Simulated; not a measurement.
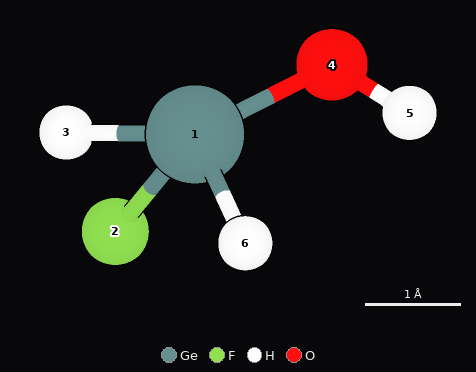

Fig. 1: The starting structure (ball-and-stick view, seen at a tilt; atoms are numbered from 1 in the order of the input). Sticks mark near contacts. Bond lengths as drawn: F–Ge 2.00 Å, Ge–H 1.57 to 1.62 Å, Ge–O 1.76 Å and H–O 0.98 Å.

# Run report: GeH3OF, molecular dynamics (part 1 of 5)

System: GeH3OF.
Method: RKS LDA/def2-SVP.

It belongs to a series of runs on one base structure; here: dynamics from the highest image of the converged band. Figures and captions count atoms from 1; the log counts them from 0 in places.

### Input
```yaml
crystal:
  periodic: [false, false, false]
  atoms:
    - { symbol: Ge, position_ang: [0.230587, -0.063996, -0.393136] }
    - { symbol: F, position_ang: [0.845537, 0.036758, 1.506251] }
    - { symbol: H, position_ang: [1.608859, 0.116342, 0.446816] }
    - { symbol: O, position_ang: [-0.764497, 1.373253, -0.623234] }
    - { symbol: H, position_ang: [-1.721435, 1.198849, -0.533172] }
    - { symbol: H, position_ang: [-0.778251, -1.268107, -0.357425] }
basis:
  gaussian: { orbitals: def2-SVP }
hamiltonian:
  xc: lda
md:
  timestep: 0.5
  n_steps: 200
  ensemble: nve
  temperature: 300.0
  initial_velocities: maxwell_boltzmann
  seed: 4640
```

Run on 1 thread of Arm Neoverse V2, 24 GiB of memory available, shared host.

Launched with:
```bash
dft run input.yaml --threads 1 --pin off --max-ram 2048MiB --backend cpu --events-out ev --progress --plain --runs-dir out
```

### The program's output
```
Engine: dft, aarch64-unknown-linux-gnu
Functional definition: SPW92
  exchange = slater_x
  correlation = pw_c
816 factors; their error is unknown
mean field evaluation 1: about -61193.9459 eV, gradient 6.4e1 eV
mean field evaluation 2: about -61130.9597 eV, gradient 1.8e2 eV
mean field evaluation 4: about -61199.5157 eV, gradient 2.6e1 eV
mean field evaluation 8: about -61200.7694 eV, gradient 5.9e-2 eV
mean field evaluation 16: about -61200.7225 eV, gradient 2.4e-5 eV
mean field -61200.72249597 eV, -2249.0850683873 hartree, gradient 2.4e-5 eV, S^2 0.000000; 0 other end points of the search recorded, 0 dependent functions left out
the calculation of the forces begins
reference -61200.72252302 eV, -2249.0850693812 hartree; 26, 26 occupied and 49, 49 virtual orbitals, 816 factors
md step     0: t =     0.00 fs  T =   300.0 K  F+E_penalty+E_count = -61200.72249597 eV  E_kin = 0.155112 eV  conserved = -61200.56738397 eV  (26 SCF iters)
these checks for a lower state are left out or cut short: starts, cluster_reference, orbital_swaps, neighbouring_geometries, increment
816 factors; their error is unknown
mean field -61200.72141308 eV, -2249.0850285919 hartree, gradient 1.3e-5 eV, S^2 0.000000; 0 other end points of the search recorded, 0 dependent functions left out
the calculation of the forces begins
reference -61200.72144014 eV, -2249.0850295861 hartree; 26, 26 occupied and 49, 49 virtual orbitals, 816 factors
md step     1: t =     0.50 fs  T =   297.9 K  F+E_penalty+E_count = -61200.72141308 eV  E_kin = 0.154033 eV  conserved = -61200.56738038 eV  (29 SCF iters)
[... from here on the SCF iterations and repeated set-up lines of each step are left out, up to the last step ...]
md step     2: t =     1.00 fs  T =   291.9 K  F+E_penalty+E_count = -61200.71826322 eV  E_kin = 0.150914 eV  conserved = -61200.56734880 eV  (29 SCF iters)
md step     3: t =     1.50 fs  T =   282.9 K  F+E_penalty+E_count = -61200.71358163 eV  E_kin = 0.146279 eV  conserved = -61200.56730297 eV  (28 SCF iters)
md step     4: t =     2.00 fs  T =   272.4 K  F+E_penalty+E_count = -61200.70812025 eV  E_kin = 0.140860 eV  conserved = -61200.56726019 eV  (28 SCF iters)
md step     5: t =     2.50 fs  T =   261.8 K  F+E_penalty+E_count = -61200.70257357 eV  E_kin = 0.135340 eV  conserved = -61200.56723312 eV  (28 SCF iters)
md step     6: t =     3.00 fs  T =   251.7 K  F+E_penalty+E_count = -61200.69736160 eV  E_kin = 0.130131 eV  conserved = -61200.56723065 eV  (28 SCF iters)
md step     7: t =     3.50 fs  T =   242.3 K  F+E_penalty+E_count = -61200.69252180 eV  E_kin = 0.125273 eV  conserved = -61200.56724856 eV  (28 SCF iters)
md step     8: t =     4.00 fs  T =   233.0 K  F+E_penalty+E_count = -61200.68776285 eV  E_kin = 0.120487 eV  conserved = -61200.56727546 eV  (28 SCF iters)
md step     9: t =     4.50 fs  T =   223.1 K  F+E_penalty+E_count = -61200.68264393 eV  E_kin = 0.115348 eV  conserved = -61200.56729589 eV  (29 SCF iters)
md step    10: t =     5.00 fs  T =   211.8 K  F+E_penalty+E_count = -61200.67682181 eV  E_kin = 0.109526 eV  conserved = -61200.56729618 eV  (28 SCF iters)
md step    11: t =     5.50 fs  T =   199.2 K  F+E_penalty+E_count = -61200.67026453 eV  E_kin = 0.102993 eV  conserved = -61200.56727188 eV  (28 SCF iters)
md step    12: t =     6.00 fs  T =   185.8 K  F+E_penalty+E_count = -61200.66332096 eV  E_kin = 0.096089 eV  conserved = -61200.56723155 eV  (29 SCF iters)
md step    13: t =     6.50 fs  T =   172.9 K  F+E_penalty+E_count = -61200.65658763 eV  E_kin = 0.089393 eV  conserved = -61200.56719440 eV  (28 SCF iters)
md step    14: t =     7.00 fs  T =   161.4 K  F+E_penalty+E_count = -61200.65061769 eV  E_kin = 0.083438 eV  conserved = -61200.56717979 eV  (29 SCF iters)
md step    15: t =     7.50 fs  T =   151.7 K  F+E_penalty+E_count = -61200.64562825 eV  E_kin = 0.078433 eV  conserved = -61200.56719539 eV  (29 SCF iters)
md step    16: t =     8.00 fs  T =   143.4 K  F+E_penalty+E_count = -61200.64138438 eV  E_kin = 0.074153 eV  conserved = -61200.56723188 eV  (29 SCF iters)
md step    17: t =     8.50 fs  T =   135.5 K  F+E_penalty+E_count = -61200.63733908 eV  E_kin = 0.070071 eV  conserved = -61200.56726840 eV  (29 SCF iters)
md step    18: t =     9.00 fs  T =   127.0 K  F+E_penalty+E_count = -61200.63294943 eV  E_kin = 0.065664 eV  conserved = -61200.56728590 eV  (27 SCF iters)
md step    19: t =     9.50 fs  T =   117.4 K  F+E_penalty+E_count = -61200.62798097 eV  E_kin = 0.060709 eV  conserved = -61200.56727238 eV  (28 SCF iters)
md step    20: t =    10.00 fs  T =   107.2 K  F+E_penalty+E_count = -61200.62266197 eV  E_kin = 0.055428 eV  conserved = -61200.56723373 eV  (29 SCF iters)
md step    21: t =    10.50 fs  T =    97.5 K  F+E_penalty+E_count = -61200.61761190 eV  E_kin = 0.050428 eV  conserved = -61200.56718364 eV  (29 SCF iters)
md step    22: t =    11.00 fs  T =    89.9 K  F+E_penalty+E_count = -61200.61362461 eV  E_kin = 0.046485 eV  conserved = -61200.56713952 eV  (29 SCF iters)
md step    23: t =    11.50 fs  T =    85.7 K  F+E_penalty+E_count = -61200.61140105 eV  E_kin = 0.044287 eV  conserved = -61200.56711449 eV  (28 SCF iters)
md step    24: t =    12.00 fs  T =    85.5 K  F+E_penalty+E_count = -61200.61134038 eV  E_kin = 0.044227 eV  conserved = -61200.56711374 eV  (29 SCF iters)
md step    25: t =    12.50 fs  T =    89.6 K  F+E_penalty+E_count = -61200.61345548 eV  E_kin = 0.046322 eV  conserved = -61200.56713368 eV  (29 SCF iters)
md step    26: t =    13.00 fs  T =    97.2 K  F+E_penalty+E_count = -61200.61743454 eV  E_kin = 0.050272 eV  conserved = -61200.56716236 eV  (30 SCF iters)
md step    27: t =    13.50 fs  T =   107.6 K  F+E_penalty+E_count = -61200.62283044 eV  E_kin = 0.055646 eV  conserved = -61200.56718399 eV  (29 SCF iters)
md step    28: t =    14.00 fs  T =   120.2 K  F+E_penalty+E_count = -61200.62930709 eV  E_kin = 0.062123 eV  conserved = -61200.56718422 eV  (28 SCF iters)
md step    29: t =    14.50 fs  T =   134.8 K  F+E_penalty+E_count = -61200.63684715 eV  E_kin = 0.069685 eV  conserved = -61200.56716193 eV  (29 SCF iters)
md step    30: t =    15.00 fs  T =   152.2 K  F+E_penalty+E_count = -61200.64579585 eV  E_kin = 0.078670 eV  conserved = -61200.56712554 eV  (29 SCF iters)
md step    31: t =    15.50 fs  T =   173.3 K  F+E_penalty+E_count = -61200.65671521 eV  E_kin = 0.089621 eV  conserved = -61200.56709387 eV  (29 SCF iters)
md step    32: t =    16.00 fs  T =   199.2 K  F+E_penalty+E_count = -61200.67009434 eV  E_kin = 0.103010 eV  conserved = -61200.56708403 eV  (29 SCF iters)
md step    33: t =    16.50 fs  T =   230.1 K  F+E_penalty+E_count = -61200.68608927 eV  E_kin = 0.118989 eV  conserved = -61200.56710029 eV  (29 SCF iters)
md step    34: t =    17.00 fs  T =   265.6 K  F+E_penalty+E_count = -61200.70446319 eV  E_kin = 0.137334 eV  conserved = -61200.56712966 eV  (29 SCF iters)
md step    35: t =    17.50 fs  T =   304.9 K  F+E_penalty+E_count = -61200.72478443 eV  E_kin = 0.157635 eV  conserved = -61200.56714961 eV  (29 SCF iters)
md step    36: t =    18.00 fs  T =   347.4 K  F+E_penalty+E_count = -61200.74677159 eV  E_kin = 0.179631 eV  conserved = -61200.56714021 eV  (28 SCF iters)
md step    37: t =    18.50 fs  T =   393.6 K  F+E_penalty+E_count = -61200.77059575 eV  E_kin = 0.203500 eV  conserved = -61200.56709540 eV  (27 SCF iters)
md step    38: t =    19.00 fs  T =   444.8 K  F+E_penalty+E_count = -61200.79698448 eV  E_kin = 0.229961 eV  conserved = -61200.56702307 eV  (29 SCF iters)
md step    39: t =    19.50 fs  T =   503.2 K  F+E_penalty+E_count = -61200.82710256 eV  E_kin = 0.260162 eV  conserved = -61200.56694073 eV  (29 SCF iters)
md step    40: t =    20.00 fs  T =   571.4 K  F+E_penalty+E_count = -61200.86228126 eV  E_kin = 0.295413 eV  conserved = -61200.56686802 eV  (28 SCF iters)
md step    41: t =    20.50 fs  T =   651.6 K  F+E_penalty+E_count = -61200.90371417 eV  E_kin = 0.336894 eV  conserved = -61200.56681993 eV  (26 SCF iters)
md step    42: t =    21.00 fs  T =   745.4 K  F+E_penalty+E_count = -61200.95222574 eV  E_kin = 0.385423 eV  conserved = -61200.56680300 eV  (25 SCF iters)
md step    43: t =    21.50 fs  T =   853.6 K  F+E_penalty+E_count = -61201.00817615 eV  E_kin = 0.441362 eV  conserved = -61200.56681424 eV  (27 SCF iters)
md step    44: t =    22.00 fs  T =   976.1 K  F+E_penalty+E_count = -61201.07151802 eV  E_kin = 0.504674 eV  conserved = -61200.56684366 eV  (25 SCF iters)
md step    45: t =    22.50 fs  T =  1112.3 K  F+E_penalty+E_count = -61201.14196852 eV  E_kin = 0.575089 eV  conserved = -61200.56687907 eV  (25 SCF iters)
md step    46: t =    23.00 fs  T =  1261.6 K  F+E_penalty+E_count = -61201.21921257 eV  E_kin = 0.652299 eV  conserved = -61200.56691363 eV  (25 SCF iters)
md step    47: t =    23.50 fs  T =  1423.6 K  F+E_penalty+E_count = -61201.30301968 eV  E_kin = 0.736067 eV  conserved = -61200.56695248 eV  (24 SCF iters)
md step    48: t =    24.00 fs  T =  1597.9 K  F+E_penalty+E_count = -61201.39317251 eV  E_kin = 0.826158 eV  conserved = -61200.56701428 eV  (24 SCF iters)
md step    49: t =    24.50 fs  T =  1783.3 K  F+E_penalty+E_count = -61201.48918642 eV  E_kin = 0.922063 eV  conserved = -61200.56712390 eV  (24 SCF iters)
md step    50: t =    25.00 fs  T =  1977.9 K  F+E_penalty+E_count = -61201.58993676 eV  E_kin = 1.022640 eV  conserved = -61200.56729646 eV  (24 SCF iters)
md step    51: t =    25.50 fs  T =  2177.6 K  F+E_penalty+E_count = -61201.69342272 eV  E_kin = 1.125898 eV  conserved = -61200.56752484 eV  (24 SCF iters)
md step    52: t =    26.00 fs  T =  2377.1 K  F+E_penalty+E_count = -61201.79685451 eV  E_kin = 1.229075 eV  conserved = -61200.56777974 eV  (24 SCF iters)
md step    53: t =    26.50 fs  T =  2570.5 K  F+E_penalty+E_count = -61201.89706330 eV  E_kin = 1.329040 eV  conserved = -61200.56802332 eV  (24 SCF iters)
md step    54: t =    27.00 fs  T =  2751.9 K  F+E_penalty+E_count = -61201.99105038 eV  E_kin = 1.422828 eV  conserved = -61200.56822247 eV  (24 SCF iters)
md step    55: t =    27.50 fs  T =  2916.8 K  F+E_penalty+E_count = -61202.07645792 eV  E_kin = 1.508095 eV  conserved = -61200.56836289 eV  (24 SCF iters)
md step    56: t =    28.00 fs  T =  3062.3 K  F+E_penalty+E_count = -61202.15177859 eV  E_kin = 1.583332 eV  conserved = -61200.56844648 eV  (24 SCF iters)
md step    57: t =    28.50 fs  T =  3187.0 K  F+E_penalty+E_count = -61202.21628701 eV  E_kin = 1.647796 eV  conserved = -61200.56849120 eV  (24 SCF iters)
md step    58: t =    29.00 fs  T =  3290.4 K  F+E_penalty+E_count = -61202.26977754 eV  E_kin = 1.701262 eV  conserved = -61200.56851568 eV  (24 SCF iters)
md step    59: t =    29.50 fs  T =  3372.5 K  F+E_penalty+E_count = -61202.31227273 eV  E_kin = 1.743738 eV  conserved = -61200.56853442 eV  (25 SCF iters)
md step    60: t =    30.00 fs  T =  3433.5 K  F+E_penalty+E_count = -61202.34380270 eV  E_kin = 1.775249 eV  conserved = -61200.56855397 eV  (25 SCF iters)
md step    61: t =    30.50 fs  T =  3473.1 K  F+E_penalty+E_count = -61202.36432369 eV  E_kin = 1.795754 eV  conserved = -61200.56856962 eV  (24 SCF iters)
md step    62: t =    31.00 fs  T =  3491.5 K  F+E_penalty+E_count = -61202.37379446 eV  E_kin = 1.805223 eV  conserved = -61200.56857158 eV  (24 SCF iters)
md step    63: t =    31.50 fs  T =  3488.7 K  F+E_penalty+E_count = -61202.37235191 eV  E_kin = 1.803804 eV  conserved = -61200.56854785 eV  (24 SCF iters)
md step    64: t =    32.00 fs  T =  3465.9 K  F+E_penalty+E_count = -61202.36049804 eV  E_kin = 1.792003 eV  conserved = -61200.56849458 eV  (24 SCF iters)
md step    65: t =    32.50 fs  T =  3424.8 K  F+E_penalty+E_count = -61202.33916503 eV  E_kin = 1.770744 eV  conserved = -61200.56842053 eV  (24 SCF iters)
md step    66: t =    33.00 fs  T =  3367.7 K  F+E_penalty+E_count = -61202.30958232 eV  E_kin = 1.741237 eV  conserved = -61200.56834580 eV  (24 SCF iters)
md step    67: t =    33.50 fs  T =  3297.0 K  F+E_penalty+E_count = -61202.27296677 eV  E_kin = 1.704673 eV  conserved = -61200.56829328 eV  (24 SCF iters)
md step    68: t =    34.00 fs  T =  3214.3 K  F+E_penalty+E_count = -61202.23017799 eV  E_kin = 1.661903 eV  conserved = -61200.56827495 eV  (24 SCF iters)
md step    69: t =    34.50 fs  T =  3120.2 K  F+E_penalty+E_count = -61202.18154226 eV  E_kin = 1.613258 eV  conserved = -61200.56828468 eV  (26 SCF iters)
md step    70: t =    35.00 fs  T =  3014.6 K  F+E_penalty+E_count = -61202.12695185 eV  E_kin = 1.558651 eV  conserved = -61200.56830114 eV  (26 SCF iters)
md step    71: t =    35.50 fs  T =  2897.0 K  F+E_penalty+E_count = -61202.06618210 eV  E_kin = 1.497880 eV  conserved = -61200.56830184 eV  (26 SCF iters)
md step    72: t =    36.00 fs  T =  2767.6 K  F+E_penalty+E_count = -61201.99923946 eV  E_kin = 1.430965 eV  conserved = -61200.56827435 eV  (26 SCF iters)
md step    73: t =    36.50 fs  T =  2627.2 K  F+E_penalty+E_count = -61201.92656169 eV  E_kin = 1.358342 eV  conserved = -61200.56821996 eV  (25 SCF iters)
md step    74: t =    37.00 fs  T =  2477.3 K  F+E_penalty+E_count = -61201.84900201 eV  E_kin = 1.280851 eV  conserved = -61200.56815063 eV  (25 SCF iters)
md step    75: t =    37.50 fs  T =  2320.1 K  F+E_penalty+E_count = -61201.76764882 eV  E_kin = 1.199568 eV  conserved = -61200.56808077 eV  (26 SCF iters)
md step    76: t =    38.00 fs  T =  2157.6 K  F+E_penalty+E_count = -61201.68359971 eV  E_kin = 1.115579 eV  conserved = -61200.56802088 eV  (26 SCF iters)
md step    77: t =    38.50 fs  T =  1991.8 K  F+E_penalty+E_count = -61201.59780021 eV  E_kin = 1.029828 eV  conserved = -61200.56797230 eV  (26 SCF iters)
md step    78: t =    39.00 fs  T =  1824.0 K  F+E_penalty+E_count = -61201.51102339 eV  E_kin = 0.943097 eV  conserved = -61200.56792621 eV  (26 SCF iters)
md step    79: t =    39.50 fs  T =  1655.9 K  F+E_penalty+E_count = -61201.42401375 eV  E_kin = 0.856149 eV  conserved = -61200.56786486 eV  (27 SCF iters)
md step    80: t =    40.00 fs  T =  1489.3 K  F+E_penalty+E_count = -61201.33777140 eV  E_kin = 0.770004 eV  conserved = -61200.56776755 eV  (26 SCF iters)
md step    81: t =    40.50 fs  T =  1327.3 K  F+E_penalty+E_count = -61201.25389241 eV  E_kin = 0.686277 eV  conserved = -61200.56761577 eV  (25 SCF iters)
md step    82: t =    41.00 fs  T =  1174.8 K  F+E_penalty+E_count = -61201.17484821 eV  E_kin = 0.607444 eV  conserved = -61200.56740437 eV  (25 SCF iters)
md step    83: t =    41.50 fs  T =  1038.4 K  F+E_penalty+E_count = -61201.10405440 eV  E_kin = 0.536906 eV  conserved = -61200.56714800 eV  (25 SCF iters)
md step    84: t =    42.00 fs  T =   926.0 K  F+E_penalty+E_count = -61201.04563463 eV  E_kin = 0.478755 eV  conserved = -61200.56687988 eV  (25 SCF iters)
md step    85: t =    42.50 fs  T =   845.7 K  F+E_penalty+E_count = -61201.00389663 eV  E_kin = 0.437254 eV  conserved = -61200.56664283 eV  (25 SCF iters)
md step    86: t =    43.00 fs  T =   804.9 K  F+E_penalty+E_count = -61200.98265828 eV  E_kin = 0.416182 eV  conserved = -61200.56647631 eV  (25 SCF iters)
md step    87: t =    43.50 fs  T =   808.9 K  F+E_penalty+E_count = -61200.98462160 eV  E_kin = 0.418214 eV  conserved = -61200.56640780 eV  (25 SCF iters)
md step    88: t =    44.00 fs  T =   859.7 K  F+E_penalty+E_count = -61201.01094118 eV  E_kin = 0.444493 eV  conserved = -61200.56644858 eV  (24 SCF iters)
md step    89: t =    44.50 fs  T =   956.3 K  F+E_penalty+E_count = -61201.06104230 eV  E_kin = 0.494445 eV  conserved = -61200.56659692 eV  (25 SCF iters)
md step    90: t =    45.00 fs  T =  1094.4 K  F+E_penalty+E_count = -61201.13266228 eV  E_kin = 0.565825 eV  conserved = -61200.56683736 eV  (25 SCF iters)
md step    91: t =    45.50 fs  T =  1266.7 K  F+E_penalty+E_count = -61201.22208931 eV  E_kin = 0.654945 eV  conserved = -61200.56714468 eV  (25 SCF iters)
md step    92: t =    46.00 fs  T =  1464.2 K  F+E_penalty+E_count = -61201.32455519 eV  E_kin = 0.757068 eV  conserved = -61200.56748750 eV  (25 SCF iters)
md step    93: t =    46.50 fs  T =  1676.7 K  F+E_penalty+E_count = -61201.43472832 eV  E_kin = 0.866897 eV  conserved = -61200.56783167 eV  (25 SCF iters)
md step    94: t =    47.00 fs  T =  1893.6 K  F+E_penalty+E_count = -61201.54723471 eV  E_kin = 0.979088 eV  conserved = -61200.56814704 eV  (25 SCF iters)
md step    95: t =    47.50 fs  T =  2105.7 K  F+E_penalty+E_count = -61201.65712074 eV  E_kin = 1.088710 eV  conserved = -61200.56841089 eV  (25 SCF iters)
md step    96: t =    48.00 fs  T =  2304.7 K  F+E_penalty+E_count = -61201.76020712 eV  E_kin = 1.191599 eV  conserved = -61200.56860836 eV  (25 SCF iters)
md step    97: t =    48.50 fs  T =  2484.5 K  F+E_penalty+E_count = -61201.85332512 eV  E_kin = 1.284592 eV  conserved = -61200.56873274 eV  (25 SCF iters)
md step    98: t =    49.00 fs  T =  2641.3 K  F+E_penalty+E_count = -61201.93444276 eV  E_kin = 1.365663 eV  conserved = -61200.56877962 eV  (25 SCF iters)
md step    99: t =    49.50 fs  T =  2773.4 K  F+E_penalty+E_count = -61202.00271244 eV  E_kin = 1.433957 eV  conserved = -61200.56875570 eV  (24 SCF iters)
md step   100: t =    50.00 fs  T =  2881.3 K  F+E_penalty+E_count = -61202.05839567 eV  E_kin = 1.489723 eV  conserved = -61200.56867273 eV  (24 SCF iters)
md step   101: t =    50.50 fs  T =  2967.1 K  F+E_penalty+E_count = -61202.10265875 eV  E_kin = 1.534103 eV  conserved = -61200.56855555 eV  (26 SCF iters)
md step   102: t =    51.00 fs  T =  3034.1 K  F+E_penalty+E_count = -61202.13720411 eV  E_kin = 1.568770 eV  conserved = -61200.56843391 eV  (24 SCF iters)
md step   103: t =    51.50 fs  T =  3085.8 K  F+E_penalty+E_count = -61202.16382530 eV  E_kin = 1.595492 eV  conserved = -61200.56833323 eV  (24 SCF iters)
md step   104: t =    52.00 fs  T =  3125.0 K  F+E_penalty+E_count = -61202.18402758 eV  E_kin = 1.615762 eV  conserved = -61200.56826521 eV  (24 SCF iters)
md step   105: t =    52.50 fs  T =  3153.8 K  F+E_penalty+E_count = -61202.19885383 eV  E_kin = 1.630629 eV  conserved = -61200.56822473 eV  (24 SCF iters)
md step   106: t =    53.00 fs  T =  3173.4 K  F+E_penalty+E_count = -61202.20895404 eV  E_kin = 1.640757 eV  conserved = -61200.56819664 eV  (24 SCF iters)
md step   107: t =    53.50 fs  T =  3184.7 K  F+E_penalty+E_count = -61202.21479919 eV  E_kin = 1.646632 eV  conserved = -61200.56816758 eV  (24 SCF iters)
md step   108: t =    54.00 fs  T =  3188.8 K  F+E_penalty+E_count = -61202.21687211 eV  E_kin = 1.648739 eV  conserved = -61200.56813318 eV  (24 SCF iters)
md step   109: t =    54.50 fs  T =  3186.6 K  F+E_penalty+E_count = -61202.21571441 eV  E_kin = 1.647614 eV  conserved = -61200.56810009 eV  (24 SCF iters)
md step   110: t =    55.00 fs  T =  3179.1 K  F+E_penalty+E_count = -61202.21180452 eV  E_kin = 1.643723 eV  conserved = -61200.56808102 eV  (24 SCF iters)
md step   111: t =    55.50 fs  T =  3166.6 K  F+E_penalty+E_count = -61202.20534457 eV  E_kin = 1.637254 eV  conserved = -61200.56809069 eV  (25 SCF iters)
md step   112: t =    56.00 fs  T =  3148.5 K  F+E_penalty+E_count = -61202.19605286 eV  E_kin = 1.627920 eV  conserved = -61200.56813316 eV  (24 SCF iters)
md step   113: t =    56.50 fs  T =  3123.3 K  F+E_penalty+E_count = -61202.18307884 eV  E_kin = 1.614877 eV  conserved = -61200.56820212 eV  (24 SCF iters)
```

Time and hardware: the LDA/def2-SVP dynamics run behind this (6 atoms in its input) needed 2.9 min on one thread of Arm Neoverse V2. The machine was shared, and the program was a development build.
